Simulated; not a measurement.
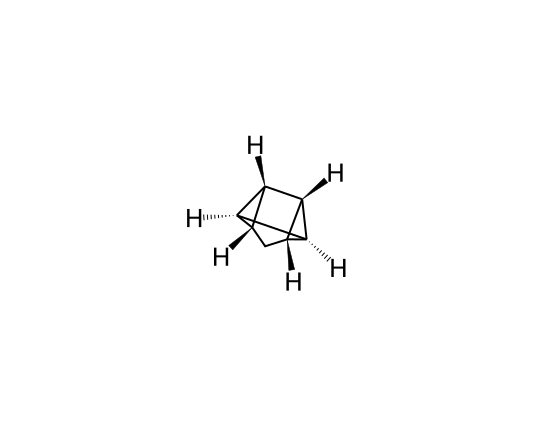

The picture comes from a calculation with the program.

2D structure.

Question: Transcribe the drawing into SMILES.

Answer: C1[C@H]2[C@@H]3[C@H]2[C@@H]2[C@H]1[C@H]32

Question: Give the formula, hydrogens included.

Answer: C7H8.

Time and hardware: the run behind this (15 atoms in its input) took 15 s on 2 threads of AMD EPYC 7R13. The host was shared, and the program was a development build.
